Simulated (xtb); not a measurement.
**Geometry relaxation, with input and output: C2H5B5 (charge −2) (part 4 of 4)**

C2H5B5, charge −2; GFN2-xTB (xtb 6.7.1). The geometry comes from this level: GFN2-xTB.

Geometry of the input (Å):
```
B  -0.3424  0.2385  1.2526
B  0.1907  -1.2646  0.3235
B  0.2985  0.2729  -0.2676
B  -1.2260  -1.1332  1.1294
B  -1.2573  -0.2815  -0.2641
H  -0.1911  1.0418  2.2248
H  0.9800  -2.2503  0.1865
C  1.2094  1.1149  -1.1139
C  1.9464  1.8044  -1.8117
H  2.5965  2.4122  -2.4106
H  -2.0149  -1.8612  1.8541
H  -2.1898  -0.0939  -1.1030
```

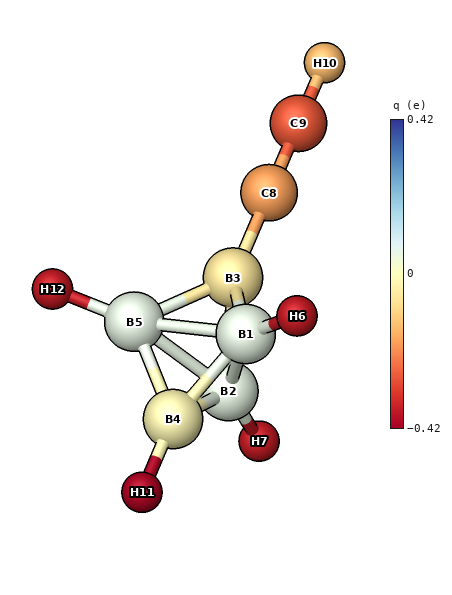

**Figure 1.** Mulliken charges, as the colour of each atom (ball-and-stick view, seen at an oblique angle; atoms are numbered from 1 in the order of the input). By element: B −0.06 to +0.06, H −0.40 to −0.14 and C −0.28 to −0.18 e.

**Summary**

- outcome: converged
- electrons treated: 30
- total energy: −12.980065 hartree
- dispersion energy: −0.014628 hartree
- basis functions: 33
- HOMO: 3.05 eV
- LUMO: 6.05 eV
- zero-point energy: 0.060062 hartree
- wavenumbers, lowest and highest: 138 and 3031 cm⁻¹
- wall time: 0.55 s
- peak memory: 0.072 GiB

Hardware: one thread of Arm Neoverse N1. The host was shared with other jobs.
